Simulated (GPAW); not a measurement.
**Magnetic state of MnSi15 (Si32 Mn2 d3p84) from several starts**

Does MnSi15 (Si32 Mn2 d3p84) prefer parallel or opposed moments, or none?

Method: PBE; plane waves with GPAW's PAW setups, scalar-relativistic, in GPAW 26.7.0.

## 1. The structure

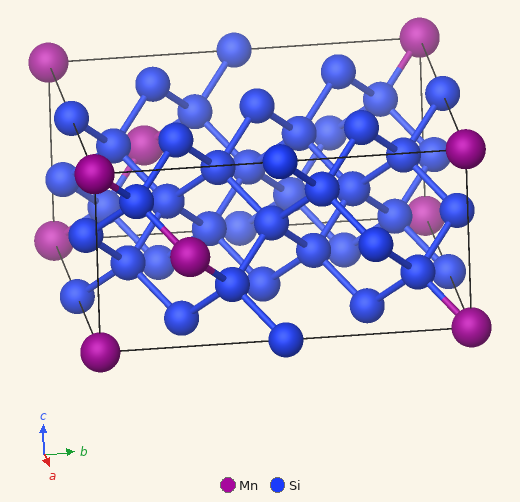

Start, viewed slightly off an axis; manganese purple, silicon blue. Bonds to atoms that aren't drawn are left out. Some periodic images of atoms are drawn too.

The cell is a made-up one and need not be a known phase.

## 2. Start 1: ferro ++

The parallel start comes first: it fits the smallest cell, keeps the most symmetry and shows whether parallel moments form.

The input, order1.py:

```python
import json
import numpy as np
from ase import Atoms
from ase.parallel import paropen, parprint
from gpaw import GPAW

atoms = Atoms(['Mn', 'Si', 'Mn', 'Si', 'Si', 'Si', 'Si', 'Si', 'Si', 'Si', 'Si', 'Si', 'Si', 'Si', 'Si', 'Si', 'Si', 'Si', 'Si', 'Si', 'Si', 'Si', 'Si', 'Si', 'Si', 'Si', 'Si', 'Si', 'Si', 'Si', 'Si', 'Si'],
    cell=[[10.862, 0.0, 0.0],
         [0.0, 10.862, 0.0],
         [0.0, 0.0, 5.431]],
    scaled_positions=[[0.0, 0.0, 0.0],
         [0.125, 0.125, 0.25],
         [0.0, 0.25, 0.5],
         [0.125, 0.375, 0.75],
         [0.25, 0.0, 0.5],
         [0.375, 0.125, 0.75],
         [0.25, 0.25, 0.0],
         [0.375, 0.375, 0.25],
         [0.0, 0.5, 0.0],
         [0.125, 0.625, 0.25],
         [0.0, 0.75, 0.5],
         [0.125, 0.875, 0.75],
         [0.25, 0.5, 0.5],
         [0.375, 0.625, 0.75],
         [0.25, 0.75, 0.0],
         [0.375, 0.875, 0.25],
         [0.5, 0.0, 0.0],
         [0.625, 0.125, 0.25],
         [0.5, 0.25, 0.5],
         [0.625, 0.375, 0.75],
         [0.75, 0.0, 0.5],
         [0.875, 0.125, 0.75],
         [0.75, 0.25, 0.0],
         [0.875, 0.375, 0.25],
         [0.5, 0.5, 0.0],
         [0.625, 0.625, 0.25],
         [0.5, 0.75, 0.5],
         [0.625, 0.875, 0.75],
         [0.75, 0.5, 0.5],
         [0.875, 0.625, 0.75],
         [0.75, 0.75, 0.0],
         [0.875, 0.875, 0.25]],
    pbc=True,
    magmoms=[4.5, 0.0, 4.5, 0.0, 0.0, 0.0, 0.0, 0.0, 0.0, 0.0, 0.0, 0.0, 0.0, 0.0, 0.0, 0.0, 0.0, 0.0, 0.0, 0.0, 0.0, 0.0, 0.0, 0.0, 0.0, 0.0, 0.0, 0.0, 0.0, 0.0, 0.0, 0.0])
atoms.calc = GPAW(mode={'name': 'pw', 'ecut': 450},
    xc='PBE',
    kpts={'size': (3, 3, 5), 'gamma': True},
    occupations={'name': 'fermi-dirac', 'width': 0.05},
    convergence={'density': 1e-05, 'energy': 1e-05},
    maxiter=200,
    mixer={'name': 'pulay', 'beta': 0.05, 'nmaxold': 6, 'weight': 50},
    symmetry={'tolerance': 1e-4},
    txt='order1.txt')
e = atoms.get_potential_energy(force_consistent=True)
res = {'free_energy': e, 'energy_sigma0': atoms.get_potential_energy(), 'fermi_energy': atoms.calc.get_fermi_level()}
res['moments'] = atoms.get_magnetic_moments().tolist()
res['total'] = atoms.get_magnetic_moment()
parprint('site moments (muB):', np.round(res['moments'], 3))
parprint(f"total moment: {res['total']:.3f} muB")
parprint(f'free energy: {e:.6f} eV')
atoms.calc.write('order1.gpw')
with paropen('results.json', 'w') as f:
    json.dump(res, f)
```

Launch:

```sh
$ OMP_NUM_THREADS=1 mpirun -n 4 gpaw python order1.py > order1.log
```

Numbers of over 12 decimals in the logs are rounded to 6 here.

What it wrote:

```text
site moments (muB): [ 2.864e+00 -1.020e-01  2.864e+00 -4.500e-02  1.700e-02 -7.000e-03
  1.700e-02 -2.000e-03  8.000e-03 -0.000e+00  8.000e-03 -4.500e-02
  3.000e-03 -2.000e-03  3.000e-03 -2.000e-03 -4.000e-03 -7.000e-03
 -4.000e-03 -2.000e-03  1.700e-02 -1.020e-01  1.700e-02 -4.500e-02
 -2.000e-03 -2.000e-03 -2.000e-03 -2.000e-03  3.000e-03 -0.000e+00
  3.000e-03 -4.500e-02]
total moment: 5.990 muB
free energy: -177.258090 eV

--- order1.txt ---
Input parameters:
  mode=PW(ecut=450),
  convergence={'density': 1e-05, 'energy': 1e-05},
  kpts=MonkhorstPack(size=(3, 3, 5), gamma=True),
  maxiter=200,
  mixer=Pulay(name='pulay', nmaxold=6, beta=0.05, weight=50, sigma=0.015, g_ss=None),
  occupations=Occupations(name='fermi-dirac', width=0.05),
  symmetry=Symmetry(tolerance=0.0001),
  xc=XC(name='PBE')

Diagonalizing LCAO Hamiltonian
Converting LCAO to pw mode
        .--------------------------.
       /|                          |
      / |                          |
     /  |  Si           Si         |
    /   |      Si            Si    |
   /  Si|           Si             |
  /    Si        Si  Si        Si  |
 *      .--Si------------Si--------.
 |     / Si Si        Si Si       /
 | Mn /      Si Si         Si    /
 |   Si Si    Si  Si Si    Si   /
 |  /Si            Si          /
 | /     Si            Si     /
 |/                          /
 Mn------------Si-----------*

Atoms  # Å, Bohr magnetons
|    | symbol |        x |        y |        z |    initial magnetic moments |
|----|--------|----------|----------|----------|-----------------------------|
|  0 |     Mn | 0.000000 | 0.000000 | 0.000000 | ( 0.0000,  0.0000,  4.5000) |
|  1 |     Si | 1.357750 | 1.357750 | 1.357750 | ( 0.0000,  0.0000,  0.0000) |
|  2 |     Mn | 0.000000 | 2.715500 | 2.715500 | ( 0.0000,  0.0000,  4.5000) |
|  3 |     Si | 1.357750 | 4.073250 | 4.073250 | ( 0.0000,  0.0000,  0.0000) |
|  4 |     Si | 2.715500 | 0.000000 | 2.715500 | ( 0.0000,  0.0000,  0.0000) |
|  5 |     Si | 4.073250 | 1.357750 | 4.073250 | ( 0.0000,  0.0000,  0.0000) |
|  6 |     Si | 2.715500 | 2.715500 | 0.000000 | ( 0.0000,  0.0000,  0.0000) |
|  7 |     Si | 4.073250 | 4.073250 | 1.357750 | ( 0.0000,  0.0000,  0.0000) |
|  8 |     Si | 0.000000 | 5.431000 | 0.000000 | ( 0.0000,  0.0000,  0.0000) |
|  9 |     Si | 1.357750 | 6.788750 | 1.357750 | ( 0.0000,  0.0000,  0.0000) |
| 10 |     Si | 0.000000 | 8.146500 | 2.715500 | ( 0.0000,  0.0000,  0.0000) |
| 11 |     Si | 1.357750 | 9.504250 | 4.073250 | ( 0.0000,  0.0000,  0.0000) |
| 12 |     Si | 2.715500 | 5.431000 | 2.715500 | ( 0.0000,  0.0000,  0.0000) |
| 13 |     Si | 4.073250 | 6.788750 | 4.073250 | ( 0.0000,  0.0000,  0.0000) |
| 14 |     Si | 2.715500 | 8.146500 | 0.000000 | ( 0.0000,  0.0000,  0.0000) |
| 15 |     Si | 4.073250 | 9.504250 | 1.357750 | ( 0.0000,  0.0000,  0.0000) |
| 16 |     Si | 5.431000 | 0.000000 | 0.000000 | ( 0.0000,  0.0000,  0.0000) |
| 17 |     Si | 6.788750 | 1.357750 | 1.357750 | ( 0.0000,  0.0000,  0.0000) |
[...]
| 22 |     Si | 8.146500 | 2.715500 | 0.000000 | ( 0.0000,  0.0000,  0.0000) |
| 23 |     Si | 9.504250 | 4.073250 | 1.357750 | ( 0.0000,  0.0000,  0.0000) |
| 24 |     Si | 5.431000 | 5.431000 | 0.000000 | ( 0.0000,  0.0000,  0.0000) |
| 25 |     Si | 6.788750 | 6.788750 | 1.357750 | ( 0.0000,  0.0000,  0.0000) |
| 26 |     Si | 5.431000 | 8.146500 | 2.715500 | ( 0.0000,  0.0000,  0.0000) |
| 27 |     Si | 6.788750 | 9.504250 | 4.073250 | ( 0.0000,  0.0000,  0.0000) |
| 28 |     Si | 8.146500 | 5.431000 | 2.715500 | ( 0.0000,  0.0000,  0.0000) |
| 29 |     Si | 9.504250 | 6.788750 | 4.073250 | ( 0.0000,  0.0000,  0.0000) |
| 30 |     Si | 8.146500 | 8.146500 | 0.000000 | ( 0.0000,  0.0000,  0.0000) |
| 31 |     Si | 9.504250 | 9.504250 | 1.357750 | ( 0.0000,  0.0000,  0.0000) |

Unit cell  # Å
| periodic |         x |         y |        z |   lengths |    angles |
|----------|-----------|-----------|----------|-----------|-----------|
|      yes | 10.862000 |  0.000000 | 0.000000 | 10.862000 | 90.000000 |
|      yes |  0.000000 | 10.862000 | 0.000000 | 10.862000 | 90.000000 |
|      yes |  0.000000 |  0.000000 | 5.431000 |  5.431000 | 90.000000 |

Number of symmetries: 2

BZ-sampling:
  Number of BZ points: 45
  Number of IBZ points: 16

  Monkhorst-Pack size: [3, 3, 5]
  Monkhorst-Pack shift: [0, 0, 0]

K-points  # in reciprocal-cell coordinates
|     |                                coordinates |     weight |
|-----|--------------------------------------------|------------|
|   0 | (  0.00000000,   0.00000000,   0.00000000) | 0.02222222 |
|   1 | (  0.00000000,   0.00000000,   0.20000000) | 0.04444444 |
|   2 | (  0.00000000,   0.00000000,   0.40000000) | 0.04444444 |
|   3 | (  0.00000000,   0.33333333,   0.00000000) | 0.04444444 |
|   4 | (  0.00000000,   0.33333333,   0.20000000) | 0.08888889 |
|   5 | (  0.00000000,   0.33333333,   0.40000000) | 0.08888889 |
|   6 | (  0.33333333,   0.00000000,  -0.40000000) | 0.04444444 |
|   7 | (  0.33333333,   0.00000000,  -0.20000000) | 0.04444444 |
|   8 | (  0.33333333,   0.00000000,   0.00000000) | 0.04444444 |
|   9 | (  0.33333333,   0.00000000,   0.20000000) | 0.04444444 |
| ... |                                            |            |
|  15 | (  0.33333333,   0.33333333,   0.40000000) | 0.08888889 |

Plane wave coefficients: 13930
Cutoff: 450.000000 eV

Spin-components: 2 (collinear spins)
Bands:           100
Projectors:      162
Spin-degeneracy: 1
Datatype:        complex128

Parallelization:
  kpt:    4
  domain: 1
  band:   1

Density:
  Valence electrons: 150.0
  Components: 2
  Grid points: [54 54 27]
  Charge: 0.0  # |e|

Potential:
  Grid points: [54 54 27]

species:
  Mn:
    name:    Manganese
    Z:       25.0
    valence: 15
    core:    10
    charge:  0.0  # [|e|]
    compensation charges:
      type: gauss
      rc: 0.38  # [Å]
      lmax: 2
    cutoffs:
      filter: 2.14  # [Å]
      core: 0.86  # [Å]
    projectors
    | kind |    occ | energy [eV] | rcut [Å] |
    |------|--------|-------------|----------|
    |   3s |  2.000 |     -85.859 |    1.275 |
    |   4s |  2.000 |      -5.106 |    1.275 |
    |   3p |  6.000 |     -54.597 |    1.281 |
    |   4p |  0.000 |      -1.371 |    1.281 |
    |   3d |  5.000 |      -6.771 |    1.138 |
    |    d |        |      20.441 |    1.138 |

    Using partial waves for Mn as LCAO basis

  Si:
    name:    Silicon
    Z:       14.0
    valence: 4
    core:    10
    charge:  0.0  # [|e|]
    compensation charges:
      type: gauss
      rc: 0.33  # [Å]
      lmax: 2
    cutoffs:
      filter: 1.86  # [Å]
      core: 2.06  # [Å]
    projectors
    | kind |    occ | energy [eV] | rcut [Å] |
    |------|--------|-------------|----------|
    |   3s |  2.000 |     -10.812 |    1.058 |
    |   3p |  2.000 |      -4.081 |    1.058 |
    |    s |        |      16.399 |    1.058 |
    |    p |        |      23.130 |    1.058 |
    |    d |        |       0.000 |    1.058 |

    Using partial waves for Si as LCAO basis

Reference energy: -299618.503652  # eV

eigensolver:
  PPCG
  Converge bands: occupied
  niter=2

density mixing:
  Pulay-Mixer
  Linear mixing parameters: 0.05
  Old densities: 6
  Fourier metric: weight=50, sigma=0.015

occupation numbers:
  Fermi-Dirac:
    width: 0.0500  # eV

poisson solver:
  ecut: 3600.000000  # eV

xc functional:
  name: PBE with 2 nearest neighbor stencil

convergence criteria:
- Maximum integral of absolute [dens]ity change: 1e-05 electrons / valence electron
- Maximum [total energy] change in last 3 cyles: 1e-05 eV / valence electron
- Maximum integral of absolute [eigenst]ate change: 4e-08 eV^2 / valence electron
maximum number of iterations: 200

SCF iterations
|iter     |      energy | eigst |  dens |  magmom |
|---------|-------------|-------|-------|---------|
|iter:   1|       0s | -177.702225 | +0.28 |       |  +9.0228|
|iter:   2|      33s | -177.682480 | -1.05 | -0.82 |  +8.8734|
|iter:   3|      66s | -177.467620 | -2.13 | -0.85 |  +8.6406|
|iter:   4|      99s | -177.254064 | -1.14 | -0.89 |  +6.4529|
|iter:   5|     132s | -177.115998 | -2.16 | -1.58 |  +6.5626|
|iter:   6|     165s | -177.216130 | -2.73 | -1.60 |  +6.2427|
|iter:   7|     197s | -177.190354 | -3.33 | -1.75 |  +6.2775|
|iter:   8|     230s | -177.224842 | -3.01 | -1.82 |  +6.0467|
|iter:   9|     263s | -177.227539 | -3.49 | -2.17 |  +6.0331|
|iter:  10|     295s | -177.231416 | -4.03 | -2.34 |  +5.9949|
[... 14 iterations left out ...]
|iter:  25|     792s | -177.239701c| -7.29 | -3.66 |  +5.9876|
|iter:  26|     824s | -177.239706c| -7.00 | -3.75 |  +5.9881|
|iter:  27|     840s | -177.239707c| -7.65c| -3.90 |  +5.9884|
|iter:  28|     873s | -177.239708c| -7.07 | -3.97 |  +5.9893|
|iter:  29|     897s | -177.239708c| -7.48c| -4.24 |  +5.9897|
|iter:  30|     914s | -177.239707c| -7.78c| -4.47 |  +5.9899|
|iter:  31|     930s | -177.239707c| -7.71c| -4.60 |  +5.9900|
|iter:  32|     945s | -177.239706c| -8.06c| -4.79 |  +5.9901|
|iter:  33|     963s | -177.239706c| -8.23c| -4.94 |  +5.9900|
|iter:  34|     980s | -177.239706c| -8.53c| -5.09c|  +5.9901|

Converged in 34 steps
Energy contributions relative to reference atoms: (reference = -299618.503652)

Energy contributions:
  Kinetic:         240.720677
  Coulomb:        -210.997087
  Zero:              0.009951
  External:          0.000000
  Xc:             -206.954863
  Entropy:          -0.036768
  Spinorbit:         0.000000
  ----------------------------
  Free energy:    -177.258090
  Extrapolated:   -177.239706

dipole moment: (-96.183125, -95.295075, -94.879754)  # |e|*Ang

Total magnetic moment: (0.000000, 0.000000, 5.990050)

Local magnetic moments
|        x |        y |         z |
|----------|----------|-----------|
| 0.000000 | 0.000000 |  2.864124 |  # Mn   0
| 0.000000 | 0.000000 | -0.101928 |  # Si   1
| 0.000000 | 0.000000 |  2.864125 |  # Mn   2
| 0.000000 | 0.000000 | -0.045268 |  # Si   3
| 0.000000 | 0.000000 |  0.016504 |  # Si   4
| 0.000000 | 0.000000 | -0.007289 |  # Si   5
| 0.000000 | 0.000000 |  0.016504 |  # Si   6
| 0.000000 | 0.000000 | -0.002164 |  # Si   7
| 0.000000 | 0.000000 |  0.007839 |  # Si   8
| 0.000000 | 0.000000 | -0.000437 |  # Si   9
| 0.000000 | 0.000000 |  0.007839 |  # Si  10
| 0.000000 | 0.000000 | -0.045269 |  # Si  11
| 0.000000 | 0.000000 |  0.003205 |  # Si  12
| 0.000000 | 0.000000 | -0.001957 |  # Si  13
| 0.000000 | 0.000000 |  0.003205 |  # Si  14
| 0.000000 | 0.000000 | -0.002164 |  # Si  15
[...]
| 0.000000 | 0.000000 |  0.016504 |  # Si  22
| 0.000000 | 0.000000 | -0.045268 |  # Si  23
| 0.000000 | 0.000000 | -0.001859 |  # Si  24
| 0.000000 | 0.000000 | -0.001957 |  # Si  25
| 0.000000 | 0.000000 | -0.001859 |  # Si  26
| 0.000000 | 0.000000 | -0.002164 |  # Si  27
| 0.000000 | 0.000000 |  0.003205 |  # Si  28
| 0.000000 | 0.000000 | -0.000437 |  # Si  29
| 0.000000 | 0.000000 |  0.003205 |  # Si  30
| 0.000000 | 0.000000 | -0.045269 |  # Si  31

Fermi level: 5.175
Eigenvalues  # (at kpt = [0.000, 0.000, 0.000])
| band index |      eig [eV] | occ [0-1] |      eig [eV] | occ [0-1] |
|------------|---------------|-----------|---------------|-----------|
|          0 |       -75.326 |     1.000 |       -72.175 |     1.000 |
|        ... |               |           |               |           |
|         67 |         3.526 |     1.000 |         4.116 |     1.000 |
|         68 |         3.567 |     1.000 |         4.363 |     1.000 |
|         69 |         3.587 |     1.000 |         4.711 |     1.000 |
|         70 |         3.631 |     1.000 |         4.826 |     0.999 |
|         71 |         3.717 |     1.000 |         4.834 |     0.999 |
|         72 |         3.772 |     1.000 |         5.255 |     0.170 |
|         73 |         4.441 |     1.000 |         5.397 |     0.012 |
|         74 |         4.466 |     1.000 |         5.625 |     0.000 |
|         75 |         4.617 |     1.000 |         5.808 |     0.000 |
|         76 |         4.693 |     1.000 |         5.983 |     0.000 |
|         77 |         5.061 |     0.907 |         6.003 |     0.000 |
|         78 |         5.289 |     0.093 |         6.029 |     0.000 |
|         79 |         6.014 |     0.000 |         6.248 |     0.000 |
|         80 |         6.133 |     0.000 |         6.276 |     0.000 |
|         81 |         6.169 |     0.000 |         6.405 |     0.000 |
|         82 |         6.268 |     0.000 |         6.537 |     0.000 |
|        ... |               |           |               |           |
|         99 |         8.541 |     0.000 |         8.628 |     0.000 |

No gap
No difference between direct/indirect transitions
```

Wall time 17 min (4 MPI ranks of Arm Neoverse V1, shared host); peak memory 2.5 GiB.

Spin moment in the augmentation sphere by element, in μB:

```csv
element,atoms,mean,spread (r.m.s.),least,largest
Mn,2,2.86,0.00,2.86,2.86
Si,30,-0.01,0.03,-0.10,0.02
```

The atoms farthest from the mean of their element:

```csv
atom,"x, y, z (Å)",spin moment in the augmentation sphere (μB)
Si2,"1.36, 1.36, 1.36",-0.10
Si22,"9.50, 1.36, 4.07",-0.10
Si12,"1.36, 9.50, 4.07",-0.05
Si4,"1.36, 4.07, 4.07",-0.05
Si24,"9.50, 4.07, 1.36",-0.05
Si32,"9.50, 9.50, 1.36",-0.05
Si5,"2.72, 0.00, 2.72",0.02
Si7,"2.72, 2.72, 0.00",0.02
```

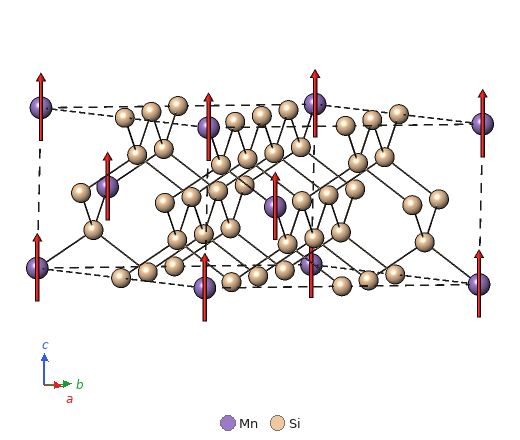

Spin moment in the augmentation sphere as arrows, the longest 2.86 μB. Up and down stand for the sign. Arrows give size and sign along the axis of quantisation, drawn up and down the page. Bonds to atoms that aren't drawn are left out. Some periodic images of atoms are drawn too.

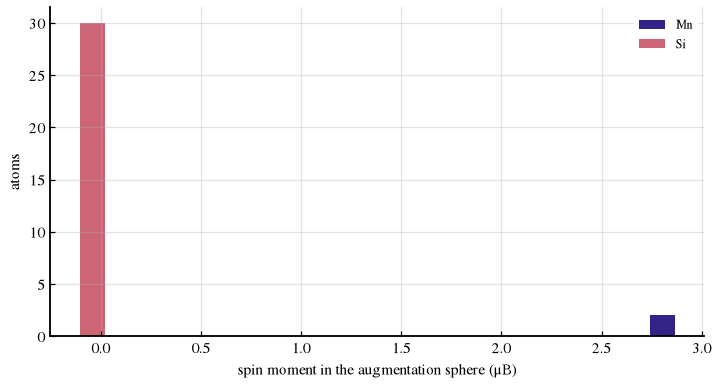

Spin moment in the augmentation sphere as a stacked histogram.

Numbers from this step:

```
magnetization : 5.990 μB
final state   : ferromagnetic
```

After 34 cycles the largest moment stands at 2.86 μB.

(Part 1 of 2 ends here.)

[Logs and program files are shortened in this print: banners, set-up blocks, solver, clock and traceback lines can be left out without a mark of their own.]

[Logs are printed without paths, hosts, clocks, repeated set-up lines and the standing remarks that a program may print on its own settings, such as how far it seeks lower states.]

[Hosts, paths, dates, database ids (printed as entryN), source tags and the programs' standing remarks are cut or masked in the printed files.]

[Where a cell is said to come from a database of computed structures, the database is the Materials Project.]
